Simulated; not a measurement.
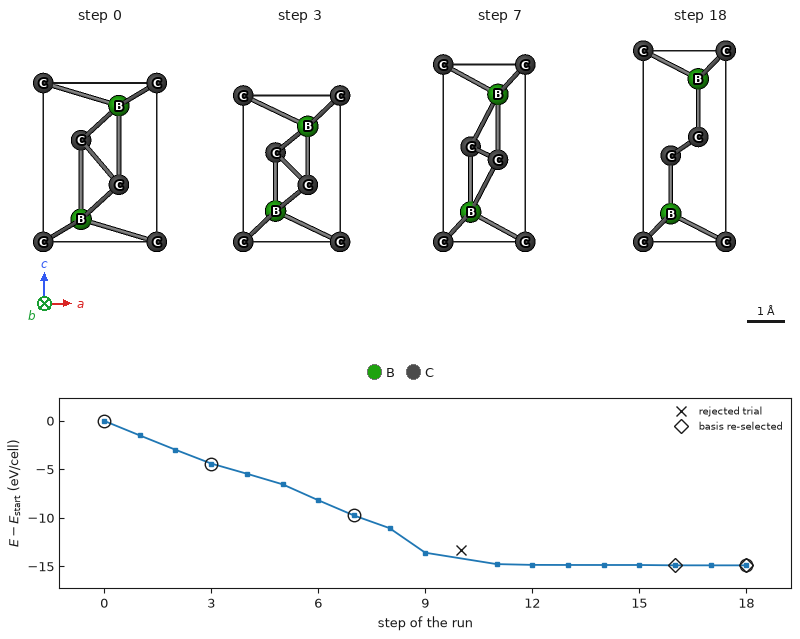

Frames of a relaxation of a crystal of B₂C₃ (a generated structure, set up in P-3m1) (coarse preliminary run), marked on the history of the run. A ball-and-stick model of the cell of the calculation, seen along the b axis.

Computed with DFT PBE, scalar-relativistic, plane waves, PAW.

Input file:
```yaml
crystal:
  lattice:
    - [3.58039729, 0.0, 0.0]
    - [-1.79019865, 3.10071501, 0.0]
    - [0.0, 0.0, 4.34272033]
  atoms:
    - { symbol: B, position: [0.66666667, 0.33333333, 0.85756034] }
    - { symbol: B, position: [0.33333333, 0.66666667, 0.14243966] }
    - { symbol: C, position: [0.66666667, 0.33333333, 0.36004052] }
    - { symbol: C, position: [0.33333333, 0.66666667, 0.63995948] }
    - { symbol: C, position: [0.0, 0.0, 0.0] }
basis:
  ecutwfc: 420
kpoints:
  mp_grid: { grid: [6, 6, 4] }
hamiltonian:
  xc: pbe
scf:
  occupations: { method: gaussian, width: 0.1 }
  lower_state_search: "off"
output:
  forces: true
  stress: true
  eigenvalues: true
relax:
  adjacent_minimum: "off"
  f_tol: 0.04
  max_steps: 70
  cell: { stress_tol: 0.4 }
```

Run as
```bash
dft run input.yaml --threads 1 --pin off --max-ram 2560MiB --backend cpu --events-out ev --progress --plain --runs-dir out
```

**Describe the path.**

The largest moves relative to the cell, 0.99 Å, are those of C3 and C4. C3 goes along +c. Largest moves by element: C 0.99 Å, B 0.03 Å. Cell: a = b 3.580 → 2.603 Å (−27.3 %), c 4.343 → 5.227 Å (+20.4 %). Volume −36.4 %. Among the contacts that change: B1–C3 2.182 → 3.639 Å, C3–C4 2.398 → 1.587 Å, B1–C3 (another image) 2.161 → 1.588 Å, B1–C5 2.158 → 1.689 Å. The space group stays P-3m1 (No. 164). The energy falls by 14.882 eV per cell of the calculation in 15 accepted moves (18 points after the start). Largest force component: 0.96 eV/Å at the start, 0.0044 eV/Å at the end. The pressure goes from −34.71 to 0.11 GPa. The line search rejected the trial step at point 10 of the run, counted from 0. The SCF was repeated twice at an unchanged geometry on a basis and grid sized afresh for the cell, which shifted the energy by 35.3 meV per cell of the calculation at most. The run took 47 s on 1 thread of Intel(R) Xeon(R) Processor @ 2.50GHz (Skylake/Cascade Lake), on a shared host, peak memory 0.33 GiB. Energy changes below include the shifts from bases selected anew. From step 0 to 3: B atoms move most (0.27 Å), volume −33.0 %, energy −4.394 eV per cell of the calculation. From step 3 to 7: C atoms move most (0.36 Å), volume −12.9 %, energy −5.347 eV per cell of the calculation. From step 7 to 18: C atoms move most (0.45 Å), volume +9.0 %, energy −5.142 eV per cell of the calculation.
